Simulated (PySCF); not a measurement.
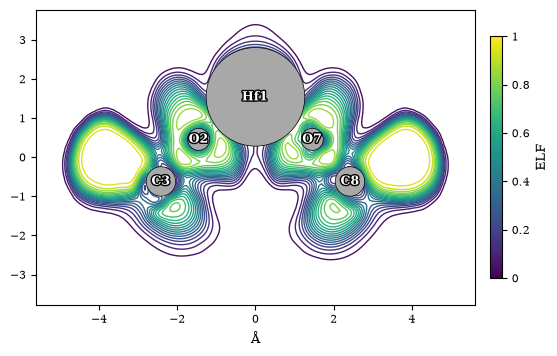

Figure 1: C₂H₆HfO₂ (charge +2). Electron localisation function on the plane of atoms Hf1, O7 and C8. Grey discs cover the atomic cores.

Core potentials replace the inner electrons of Hf.

The calculation used PySCF 2.14.0, RKS PBE0, Hf def2-SVP with ECP60, O def2-SVP, C def2-SVP, H def2-SVP; non-relativistic Hamiltonian with scalar-relativistic core potentials where named; density fitting.

Input file:

```
mol = gto.M(atom='''
Hf    -0.00000    -0.00000    -0.41847
O      1.45187     0.00942     0.66854
C      2.41686     0.01099     1.74463
H      3.39566    -0.22916     1.30855
H      2.42126     1.01585     2.18968
H      2.11179    -0.74304     2.48283
O     -1.45187    -0.00942     0.66854
C     -2.41686    -0.01099     1.74463
H     -3.39566     0.22916     1.30855
H     -2.42126    -1.01585     2.18968
H     -2.11179     0.74304     2.48283''',
    basis={'Hf': 'def2-SVP', 'O': 'def2-SVP', 'C': 'def2-SVP', 'H': 'def2-SVP'},
    ecp={'Hf': 'def2-SVP'},
    charge=2, spin=0)
mf = dft.RKS(mol, xc='PBE0')
mf.grids.atom_grid = (75, 302)  # f atoms: at least (60, 302), unpruned
mf = mf.density_fit()  # Hf def2-universal-JKFIT, O def2-universal-JKFIT, C def2-universal-JKFIT, H def2-universal-JKFIT
mf.conv_tol = 1e-09; mf.max_cycle = 55
mf.kernel(dm0)
```

Launched as:

```sh
OMP_NUM_THREADS=2 python run.py
```

What do the fields say about this system?

The plane passes through Hf, O and C nuclei. C–O (1.45 Å): the ELF peaks at about 0.90 between the atoms: a polar covalent bond. Hf–O (1.81 Å): the ELF peaks at about 0.80 in the valence shell of O, 0.5 Å from its nucleus, and drops to about 0.20 between the two atoms.

Run time: the PySCF run behind this (11 atoms in its input) took 46 s (wall time) on 2 threads of Arm Neoverse V2. The host was shared, so the time is rough.
